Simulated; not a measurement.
# Rb2Ca2SbP: complex band structure

Wanted: the relaxed cell of Rb2Ca2SbP, its band edges and its decay constants. It is built by putting P for part of the Sb in the RbCaSb structure of space group P4/nmm, with the volume rescaled by atomic radii. The parent structure comes from the Materials Project.

Program: an electronic-structure code. Level of theory: r2SCAN DFT, plane waves, PAW files, in the first sound run; inputs show where later runs differ. Results are calculated unless marked as measured.

The structure was built from a prototype and need not be the compound's stable phase.

**1. Starting point**

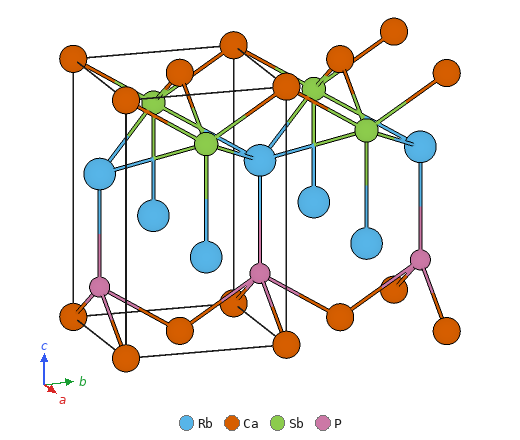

The cell as given, slightly off an axis (rubidium blue, calcium orange, antimony green, phosphorus pink). 1×2×1 cells are drawn. Some periodic images of atoms are drawn too.

**2. Cell and atoms at rest**

The substituted atoms don't fit the parent's cell, so cell and atoms relax together. A small smearing keeps the run stable in case the gap closes on the way.

Input file input.yaml:

```yaml
crystal:
  lattice:
    - [5.3091907749, 0.0, 0.0]
    - [0.0, 5.3091907749, 0.0]
    - [0.0, 0.0, 8.4015884751]
  atoms:
    - { symbol: Rb, position: [0.5, 0.0, 0.6340843] }
    - { symbol: Rb, position: [0.0, 0.5, 0.3659157] }
    - { symbol: Ca, position: [0.5, 0.5, 0.0] }
    - { symbol: Ca, position: [0.0, 0.0, 0.0] }
    - { symbol: Sb, position: [0.0, 0.5, 0.80406899] }
    - { symbol: P, position: [0.5, 0.0, 0.19593101] }
kpoints:
  mp_grid: { grid: [4, 4, 4] }
scf:
  occupations: { method: gaussian, width: 0.03 }
hamiltonian:
  xc: r2scan
output:
  forces: true
  stress: true
relax:
  f_tol: 0.02
  max_steps: 60
  cell: {}
```

On the command line:

```sh
dft run input.yaml --threads 2 --pin off --max-ram 4096MiB --backend cpu --events-out ev --progress --plain --runs-dir out
```

Numbers of over 12 decimals in the logs are rounded to 6 here.

The program printed:

```text
Engine: dft, aarch64-unknown-linux-gnu
Pseudopotentials: kind: paw
Pseudopotential: Rb, paw, valence charge 9, recommended cutoff 500 eV (meta_gga), Rb.paw
Pseudopotential: Ca, paw, valence charge 10, recommended cutoff 500 eV (meta_gga), Ca.paw
Pseudopotential: Sb, paw, valence charge 15, recommended cutoff 500 eV (meta_gga), Sb.paw
Pseudopotential: P, paw, valence charge 5, recommended cutoff 500 eV (meta_gga), P.paw
Functional definition: r2SCAN
  parameter k0 = 0.174
  parameter k1 = 0.065
  parameter a1 = 4.9479
  exchange = r2scan_x(k0 = k0, k1 = k1, a1 = a1)
  correlation = r2scan_c
Crystal: 6 atoms, lattice volume = 236.820 Å³
Basis set: ecut = 500 eV, 6075 PW (Γ), exchange–correlation on 160×160×256 points (64 copies of the dense FFT grid, shifted against one another)
Bands: 35, of which v1, the nominal top of the filled ones, is band 29 counted from 1 (28 counted from 0)
Symmetry: 8 space group operations
Space group: P4mm (ITA 99), of the structure as read, at distance tolerance 6.2e-5 Å
k-points: 18 of 64 (time reversal used)
Non-local potential: Rb, projectors of the file, l = 0: 3, l = 1: 2, l = 2: 2
Non-local potential: Ca, projectors of the file, l = 0: 3, l = 1: 2, l = 2: 2
Non-local potential: Sb, projectors of the file, l = 0: 2, l = 1: 2, l = 2: 2, l = 3: 2
Non-local potential: P, projectors of the file, l = 0: 2, l = 1: 2, l = 2: 2
PAW form: soft (Blöchl's): semilocal exchange-correlation on the pseudo side does not see the compensation charge
PAW frozen core: Rb, regenerated for the run's functional (the file was generated under x = pbe(κ = 0.804, μ = 0.219515), c = pbe(β = 0.066725))
PAW frozen core: Ca, regenerated for the run's functional (the file was generated under x = pbe(κ = 0.804, μ = 0.219515), c = pbe(β = 0.066725))
PAW frozen core: Sb, regenerated for the run's functional (the file was generated under x = pbe(κ = 0.804, μ = 0.219515), c = pbe(β = 0.066725))
PAW frozen core: P, regenerated for the run's functional (the file was generated under x = pbe(κ = 0.804, μ = 0.219515), c = pbe(β = 0.066725))
PAW one-centre angular grid: Rb, 302 points (default); XC on 160 Gauss nodes
PAW one-centre angular grid: Ca, 302 points (default); XC on 160 Gauss nodes
PAW one-centre angular grid: Sb, 590 points (default); XC on 160 Gauss nodes
PAW one-centre angular grid: P, 302 points (default); XC on 160 Gauss nodes
Initial density: superposition of atomic densities (neutral atoms: chi_scale 0, normalization atom), corrected by the library's trained network
Initial wavefunctions: pseudopotential atomic-orbital guess
Functional: x = r2scan, c = r2scan; τ floored in thin density (d = 2e-4 eV/Å³)
SCF iter   1: F=—  HF=-17463.076615 eV  |F-HF|=—  |Δ(HF+E_count)|=         —  Δρ=4.52e-3  dr2=9.04e-2  dr2_τ=1.02e-2  ethr=1.77e-3  ⟨swp⟩=13.0  Hψ=3581  notcnv=0
preconditioner: auto → Resta (q_TF=auto, 2.158 Å⁻¹)  ε∞=2.7  [insulator: Δε(μ)=1.825 eV  Ē_g=9.767 eV  σ=0.030 eV  W_gap=1.00  n_scr=36 (ndim 8)  ℏωp=12.8 eV  f_vac=0.060  D(μ)=0.00/eV (n_scr^D=0)  ε∞_Penn≈2.7]
SCF iter   2: F=—  HF=-17463.158617 eV  |F-HF|=—  |Δ(HF+E_count)|=   8.20e-2  Δρ=2.14e-3  dr2=1.15e-2  dr2_τ=5.85e-4  ethr=1.56e-4  ⟨swp⟩=3.7  Hψ=1308  notcnv=0  defer=30
SCF iter   3: F=—  HF=-17463.159114 eV  |F-HF|=—  |Δ(HF+E_count)|=   4.98e-4  Δρ=8.62e-4  dr2=1.79e-3  dr2_τ=1.02e-4  ethr=1.98e-5  ⟨swp⟩=3.2  Hψ=1297  notcnv=0  defer=12
automatic band count: iteration 3 solves 34 bands in place of 35: the levels show a gap, and the empty bands left out lie too high to hold charge; the band table lists the bands solved (type scf.n_extra_bands for more)
SCF iter   4: F=—  HF=-17463.159415 eV  |F-HF|=—  |Δ(HF+E_count)|=   3.00e-4  Δρ=2.06e-4  dr2=1.08e-4  dr2_τ=7.23e-6  ethr=3.09e-6  ⟨swp⟩=2.0  Hψ=708  notcnv=0  defer=12
SCF iter   5: F=—  HF=-17463.159462 eV  |F-HF|=—  |Δ(HF+E_count)|=   4.75e-5  Δρ=5.01e-5  dr2=1.18e-5  dr2_τ=8.92e-7  ethr=1.86e-7  ⟨swp⟩=3.0  Hψ=1194  notcnv=0  defer=12
SCF iter   6: F=—  HF=-17463.159456 eV  |F-HF|=—  |Δ(HF+E_count)|=   5.98e-6  Δρ=1.75e-5  dr2=9.90e-7  dr2_τ=6.36e-8  ethr=2.04e-8  ⟨swp⟩=2.1  Hψ=775  notcnv=0  defer=12
SCF iter   7: F=-17463.159457 eV  HF=-17463.159457 eV  |F-HF|=2.17e-8  |Δ(HF+E_count)|=   6.80e-7  Δρ=5.00e-6  dr2=8.97e-8  dr2_τ=4.83e-9  ethr=1.72e-10  ⟨swp⟩=4.1  Hψ=2907  notcnv=0
SCF 1 converged in 7 iterations: F = -17463.159457 eV  dr2 = 8.97e-8
  greatest PAW one-centre occupation: 0.995 electrons in one spin orbital (limit 2), on the Ca atom at site 3 (counted from 0), in its partial waves of l = 0
relax step   1: F+E_penalty+E_count = -17463.15945696 eV  Δ(F+E_penalty+E_count) = +0.000e0 eV  max|allowed force component| = 1.008e0 eV/Å  Δτ_max = 0.0000 Å  P = -1.538 GPa  Ω = 236.820 Å³  (7 SCF iters, dr2 threshold 1.00e-7 eV, accepted)
Crystal: 6 atoms, lattice volume = 227.524 Å³
Basis set: ecut = 500 eV, 5771 PW (Γ), exchange–correlation on 160×160×256 points (64 copies of the dense FFT grid, shifted against one another)
Initial density: handed on by an earlier stage of this run
Initial wavefunctions: those handed on with the density
iter 1 solved again at ethr=2.43e-4 eV; its pass at ethr=3.10e-3 eV (dr2=1.41e-1 eV) is discarded
SCF iter   1: F=—  HF=-17463.657972 eV  |F-HF|=—  |Δ(HF+E_count)|=         —  Δρ=5.66e-3  dr2=1.42e-1  dr2_τ=1.77e0  ethr=2.43e-4  ⟨swp⟩=1.7  Hψ=3919  notcnv=0
automatic band count: iteration 1 solves 33 bands in place of 35: the levels show a gap, and the empty bands left out lie too high to hold charge; the band table lists the bands solved (type scf.n_extra_bands for more)
preconditioner: auto → Resta (q_TF=auto, 2.172 Å⁻¹)  ε∞=2.9  [insulator: Δε(μ)=1.859 eV  Ē_g=9.430 eV  σ=0.030 eV  W_gap=1.00  n_scr=36 (ndim 8)  ℏωp=13.0 eV  f_vac=0.055  D(μ)=0.00/eV (n_scr^D=0)  ε∞_Penn≈2.9]
SCF iter   2: F=—  HF=-17463.420060 eV  |F-HF|=—  |Δ(HF+E_count)|=   2.38e-1  Δρ=2.62e-3  dr2=1.82e-2  dr2_τ=2.69e-3  ethr=2.43e-4  ⟨swp⟩=4.3  Hψ=1386  notcnv=0
SCF iter   3: F=—  HF=-17463.420655 eV  |F-HF|=—  |Δ(HF+E_count)|=   5.95e-4  Δρ=1.07e-3  dr2=2.92e-3  dr2_τ=1.87e-4  ethr=3.14e-5  ⟨swp⟩=2.9  Hψ=846  notcnv=0
SCF iter   4: F=—  HF=-17463.421144 eV  |F-HF|=—  |Δ(HF+E_count)|=   4.89e-4  Δρ=2.61e-4  dr2=3.26e-4  dr2_τ=1.08e-5  ethr=5.03e-6  ⟨swp⟩=2.1  Hψ=758  notcnv=0
SCF iter   5: F=—  HF=-17463.421206 eV  |F-HF|=—  |Δ(HF+E_count)|=   6.19e-5  Δρ=9.05e-5  dr2=2.26e-5  dr2_τ=1.04e-6  ethr=5.62e-7  ⟨swp⟩=3.0  Hψ=1166  notcnv=0
SCF iter   6: F=—  HF=-17463.421219 eV  |F-HF|=—  |Δ(HF+E_count)|=   1.30e-5  Δρ=2.32e-5  dr2=2.13e-6  dr2_τ=1.29e-7  ethr=3.90e-8  ⟨swp⟩=3.0  Hψ=1169  notcnv=0
SCF iter   7: F=-17463.421219 eV  HF=-17463.421219 eV  |F-HF|=2.30e-8  |Δ(HF+E_count)|=   5.61e-7  Δρ=7.34e-6  dr2=2.00e-7  dr2_τ=1.31e-8  ethr=1.03e-9  ⟨swp⟩=5.9  Hψ=2389  notcnv=0
SCF 2 converged in 7 iterations: F = -17463.421219 eV  dr2 = 2.00e-7
relax step   2: F+E_penalty+E_count = -17463.42121920 eV  Δ(F+E_penalty+E_count) = -2.618e-1 eV  max|allowed force component| = 4.629e-2 eV/Å  Δτ_max = 0.1917 Å  P = -0.471 GPa  Ω = 227.524 Å³  energy of the carried Pulay correction = +8.175e-4 eV  (7 SCF iters, dr2 threshold 6.00e-7 eV, accepted)
Crystal: 6 atoms, lattice volume = 224.190 Å³
Basis set: ecut = 500 eV, 5691 PW (Γ), exchange–correlation on 160×160×256 points (64 copies of the dense FFT grid, shifted against one another)
iter 1 solved again at ethr=3.62e-6 eV; its pass at ethr=3.10e-3 eV (dr2=2.10e-3 eV) is discarded
SCF iter   1: F=—  HF=-17463.416926 eV  |F-HF|=—  |Δ(HF+E_count)|=         —  Δρ=5.87e-4  dr2=2.22e-3  dr2_τ=9.61e-3  ethr=3.62e-6  ⟨swp⟩=2.3  Hψ=3480  notcnv=0
automatic band count: iteration 1 solves 33 bands in place of 35: the levels show a gap, and the empty bands left out lie too high to hold charge; the band table lists the bands solved (type scf.n_extra_bands for more)
preconditioner: auto → Resta (q_TF=auto, 2.178 Å⁻¹)  ε∞=2.9  [insulator: Δε(μ)=1.933 eV  Ē_g=9.531 eV  σ=0.030 eV  W_gap=1.00  n_scr=36 (ndim 8)  ℏωp=13.1 eV  f_vac=0.057  D(μ)=0.00/eV (n_scr^D=0)  ε∞_Penn≈2.9]
SCF iter   2: F=—  HF=-17463.429488 eV  |F-HF|=—  |Δ(HF+E_count)|=   1.26e-2  Δρ=3.61e-4  dr2=2.86e-4  dr2_τ=1.03e-5  ethr=3.62e-6  ⟨swp⟩=2.1  Hψ=1190  notcnv=0
SCF iter   3: F=—  HF=-17463.429527 eV  |F-HF|=—  |Δ(HF+E_count)|=   3.96e-5  Δρ=2.00e-4  dr2=8.71e-5  dr2_τ=1.49e-6  ethr=4.94e-7  ⟨swp⟩=2.1  Hψ=697  notcnv=0
SCF iter   4: F=—  HF=-17463.429542 eV  |F-HF|=—  |Δ(HF+E_count)|=   1.44e-5  Δρ=2.49e-5  dr2=2.09e-6  dr2_τ=1.34e-7  ethr=1.50e-7  ⟨swp⟩=2.1  Hψ=847  notcnv=0
SCF iter   5: F=-17463.429543 eV  HF=-17463.429543 eV  |F-HF|=3.51e-8  |Δ(HF+E_count)|=   1.10e-6  Δρ=9.39e-6  dr2=3.37e-7  dr2_τ=1.21e-8  ethr=1.03e-9  ⟨swp⟩=5.1  Hψ=2354  notcnv=0
SCF 3 converged in 5 iterations: F = -17463.429543 eV  dr2 = 3.37e-7
relax step   3: F+E_penalty+E_count = -17463.42954281 eV  Δ(F+E_penalty+E_count) = -8.324e-3 eV  max|allowed force component| = 4.833e-2 eV/Å  Δτ_max = 0.0178 Å  P = -0.177 GPa  Ω = 224.190 Å³  energy of the carried Pulay correction = +1.119e-3 eV  (5 SCF iters, dr2 threshold 6.00e-7 eV, accepted)
[...]
relax step   4: F+E_penalty+E_count = -17463.43188115 eV  Δ(F+E_penalty+E_count) = -2.338e-3 eV  max|allowed force component| = 1.393e-2 eV/Å  Δτ_max = 0.0209 Å  P = -0.005 GPa  Ω = 221.900 Å³  energy of the carried Pulay correction = +1.328e-3 eV  (6 SCF iters, dr2 threshold 1.57e-7 eV, accepted)
Basis set: ecut = 500 eV, 5625 PW (Γ), exchange–correlation on 160×160×240 points (64 copies of the dense FFT grid, shifted against one another)
Initial wavefunctions: pseudopotential atomic-orbital guess (no wavefunctions were taken with the density)
iter 1 solved again at ethr=1.66e-6 eV; its pass at ethr=3.10e-3 eV (dr2=9.65e-4 eV) is discarded
SCF iter   1: F=—  HF=-17463.430746 eV  |F-HF|=—  |Δ(HF+E_count)|=         —  Δρ=6.89e-5  dr2=9.18e-7  dr2_τ=6.66e-6  ethr=1.66e-6  ⟨swp⟩=4.2  Hψ=5323  notcnv=0
eigensolver tolerance schedule: the retry pair's looser diagonalisation over-reported the residual by 1050.12 of it (diagonalisation noise at 1.29 of the residual, at the tolerance the schedule requests for it); recorded, not acted on — ethr = c·dr2/N_el stays at c = 1.0e-1
preconditioner: auto → Resta (q_TF=auto, 2.182 Å⁻¹)  ε∞=2.8  [insulator: Δε(μ)=1.982 eV  Ē_g=9.823 eV  σ=0.030 eV  W_gap=1.00  n_scr=36 (ndim 8)  ℏωp=13.2 eV  f_vac=0.056  D(μ)=0.00/eV (n_scr^D=0)  ε∞_Penn≈2.8]
SCF iter   2: F=—  HF=-17463.430644 eV  |F-HF|=—  |Δ(HF+E_count)|=   1.02e-4  Δρ=3.61e-5  dr2=2.57e-7  dr2_τ=4.11e-7  ethr=1.58e-9  ⟨swp⟩=2.7  Hψ=1299  notcnv=0
SCF iter   3: F=—  HF=-17463.430645 eV  |F-HF|=—  |Δ(HF+E_count)|=   1.23e-6  Δρ=2.36e-6  dr2=1.04e-8  dr2_τ=5.01e-9  ethr=4.43e-10  ⟨swp⟩=2.0  Hψ=1116  notcnv=0
SCF iter   4: F=—  HF=-17463.430645 eV  |F-HF|=—  |Δ(HF+E_count)|=  4.80e-10  Δρ=9.76e-7  dr2=1.50e-9  dr2_τ=3.74e-10  ethr=1.79e-11  ⟨swp⟩=2.1  Hψ=1086  notcnv=0
SCF iter   5: F=—  HF=-17463.430645 eV  |F-HF|=—  |Δ(HF+E_count)|=  5.31e-10  Δρ=2.56e-7  dr2=1.50e-10  dr2_τ=1.04e-10  ethr=2.59e-12  ⟨swp⟩=2.0  Hψ=1116  notcnv=0
SCF iter   6: F=-17463.430645 eV  HF=-17463.430645 eV  |F-HF|=3.64e-12  |Δ(HF+E_count)|=  3.64e-12  Δρ=7.40e-8  dr2=1.22e-11  dr2_τ=2.39e-12  ethr=1.00e-12  ⟨swp⟩=5.2  Hψ=2343  notcnv=0
SCF 5 converged in 6 iterations: F = -17463.430645 eV  dr2 = 1.22e-11
  greatest PAW one-centre occupation: 0.995 electrons in one spin orbital (limit 2), on the Ca atom at site 2 (counted from 0), in its partial waves of l = 0
relax step   5: F+E_penalty+E_count = -17463.43064509 eV  Δ(F+E_penalty+E_count) = +1.236e-3 eV  max|allowed force component| = 1.386e-2 eV/Å  Δτ_max = 0.0000 Å  P = -0.007 GPa  Ω = 221.900 Å³  stress off target by 2.78e-2 GPa  SCF on the basis re-selected at this cell (its energy is not comparable with the rows above)  (6 SCF iters)
basis re-selected at this cell: Δ(F+E_penalty+E_count) = +1.236e-3 eV, ΔP = -0.002 GPa vs the last step (what re-selecting the basis moved, of the pressure what is left beyond the Pulay correction that the steps carried, after the strain that the cell walked since its last selection, with what the two solves' SCF thresholds leave and, on support functions, any second-order correction that the steps lacked; it is no measure of the basis error at this ecutwfc). The dense FFT grid was sized anew with the basis: this SCF ran on 40×40×60 points, the steps before it on 40×40×64, so part of this shift can come from that change (see relax.cell in the input reference). [rest of the remark cut]
SCF converged after 6 iterations
Free energy (F): -17463.430645 eV
Harris-Foulkes:  -17463.430645 eV  (|F-HF|=3.64e-12)
Internal energy: -17463.430645 eV  (E = F + TS)
E sigma→0 (E₀):  -17463.430645 eV
Fermi energy:    5.545335 eV
--- Per-component energies (eV) ---
  E_band       = -729.525645
  E_kinetic    = 1218.269710
  E_local      = -5255.315300  (includes V_loc(G=0)·N_el)
  E_nonlocal   = 867.767221
  E_hartree    = 1981.588788
  E_xc         = -709.014029
  E_vxc        = -857.460683  (∫ρ·V_xc dr)
  E_paw        = -12176.514385  (= ΣΔE_a)
  E_vpaw       = -715.378714  (= ΣTr[D̂ρ^β])
  E_aug_tail   = -0.000009  (compensation charges beyond the density's cutoff)
  E_vtau       = 49.414571  (kinetic-family band-sum trace: ∫τ·v_τ [+ j·A + Jᵃ·Aᵃ] dr)
  E_ewald      = -3389.892649
  E_core_change = -0.319991  (= ΣΔE_core)
  E_smearing   = -0.000000  (= −TS)
  E_closure    = 0.000000  (closes the sum)
  Σ components = -17463.430645   (vs F -17463.430645, Δ=0.00e0)
--- Forces (eV/Å), atoms counted from 1 ---
  atom   1  Rb    -0.00000000     0.00000000    -0.00408124
  atom   2  Rb     0.00000000    -0.00000000    -0.01164596
  atom   3  Ca    -0.00000000     0.00000000     0.00155982
  atom   4  Ca     0.00000000    -0.00000000     0.00155982
  atom   5  Sb     0.00000000     0.00000000     0.01386256
  atom   6  P     -0.00000000    -0.00000000    -0.00126389
  max |Σ_I F_I| component: 8.89e-6 eV/Å
--- Stress (GPa, compression-positive) ---
        0.003802       0.000000      -0.000000
        0.000000       0.003802       0.000000
       -0.000000       0.000000      -0.027819
  P = ⅓ Tr σ = -0.0067 GPa (-0.067 kbar)
--- Relaxed structure (4 steps of the walk, 4 accepted, 1 SCFs on fresh bases) ---
  F+E_penalty+E_count = -17463.43064509 eV   max|allowed force component| = 1.386e-2 eV/Å   (the final SCF, on the basis selected at the relaxed cell)
  cell:  # Å, volume = 221.9003 Å³
    - [5.205023, 0.0, 0]
    - [0.0, 5.205023, 0.0]
    - [0, 0.0, 8.190539]
  atoms:
    - { symbol: Rb, position: [0.5, 0.0, 0.625556] }
    - { symbol: Rb, position: [0, 0.5, 0.365383] }
    - { symbol: Ca, position: [0.5, 0.5, 0.015020] }
    - { symbol: Ca, position: [0, 0.0, 0.015020] }
    - { symbol: Sb, position: [0, 0.5, 0.802093] }
    - { symbol: P, position: [0.5, 0.0, 0.176928] }
```

Wall time 55 s (2 threads of Arm Neoverse V2, shared host); peak memory 0.87 GiB.

The steps of the relaxation:

```tsv
step	energy less that of the first step (eV)	largest force component (eV/Å)	pressure (GPa)	volume (Å³)
1	0.0000	1.0083	-1.54	236.82
2	-0.2618	0.0463	-0.47	227.52
3	-0.2701	0.0483	-0.18	224.19
4	-0.2724	0.0139	0.00	221.90
5*	-0.2712	0.0139	-0.01	221.90
```

Relaxation steps marked * repeat the geometry before them on a plane-wave basis chosen anew for their cell, so energy and pressure can jump there.

Forces are held to the 8 operations that the run works with; a distortion that breaks them can't arise in this run.

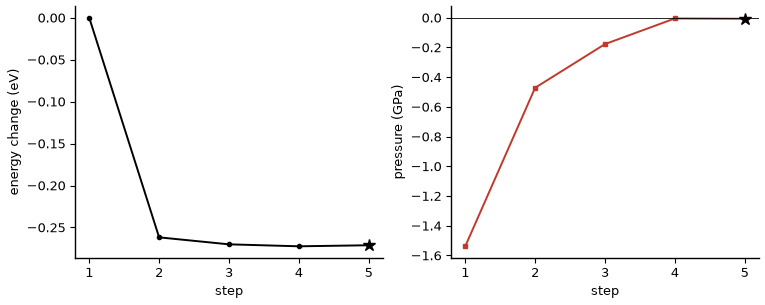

Energy and pressure along the relaxation. Stars mark steps on a basis chosen anew.

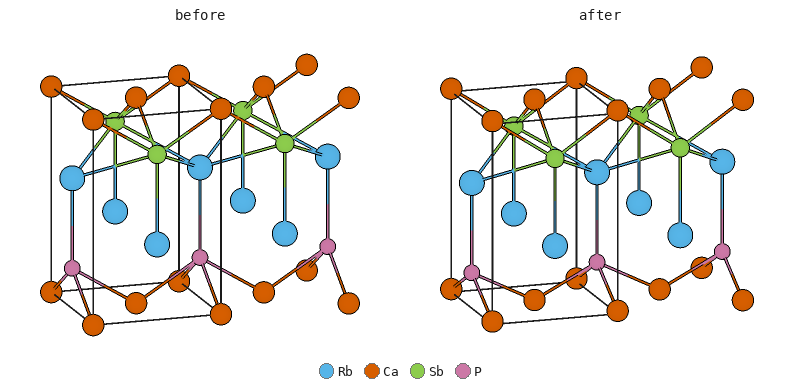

Before and after, at one scale.

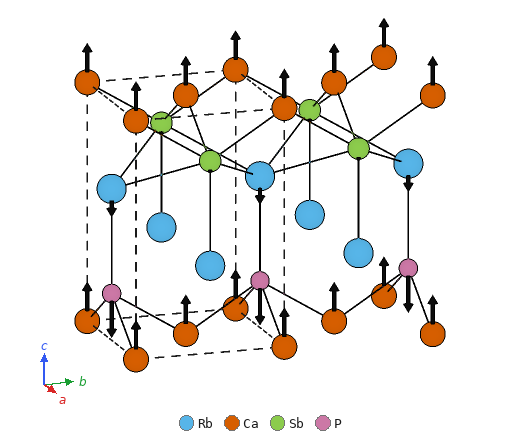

Displacements in the relaxation, exaggerated, measured against the changing cell; the longest in the cell stands for 0.16 Å. 1×2×1 cells are drawn. Some periodic images of atoms are drawn too.

```tsv
conventional cell, symmetrised	before	after	change
a (Å)	5.309	5.205	-2.0 %
b (Å)	5.309	5.205	-2.0 %
c (Å)	8.402	8.191	-2.5 %
volume (Å³/atom)	39.47	36.98	-6.3 %
```

The atoms that moved most (Å, as changes of fractional coordinates times the final cell):

```tsv
atom	dx	dy	dz	length
P6	0.000	0.000	-0.156	0.156
Ca4	0.000	0.000	0.123	0.123
Ca3	0.000	0.000	0.123	0.123
Rb1	0.000	0.000	-0.070	0.070
Sb5	0.000	0.000	-0.016	0.016
```

The relaxed structure:

```cif
data_structure
_symmetry_space_group_name_H-M 'P 1'
_symmetry_Int_Tables_number 1
_cell_length_a 5.2050
_cell_length_b 5.2050
_cell_length_c 8.1905
_cell_angle_alpha 90.000
_cell_angle_beta 90.000
_cell_angle_gamma 90.000
_cell_volume 221.90
loop_
_atom_site_label
_atom_site_type_symbol
_atom_site_fract_x
_atom_site_fract_y
_atom_site_fract_z
_atom_site_occupancy
Rb1 Rb 0.50000 0.00000 0.62556 1
Rb2 Rb 0.00000 0.50000 0.36538 1
Ca3 Ca 0.50000 0.50000 0.01502 1
Ca4 Ca 0.00000 0.00000 0.01502 1
Sb5 Sb 0.00000 0.50000 0.80209 1
P6 P 0.50000 0.00000 0.17693 1
```

This step gave:

```yaml
free_energy: -17463.4306 eV
fermi_energy: 5.545 eV
pressure: -0.006738 GPa
```

The largest force component on a free atom ends at 0.014 eV/Å.

(Continued in part 2 of 2.)

[Logs are printed without paths, hosts, clocks, repeated set-up lines and the standing remarks that a program may print on its own settings, such as how far it seeks lower states.]

[Hosts, paths, dates, database ids (printed as entryN), source tags and the programs' standing remarks are cut or masked in the printed files.]
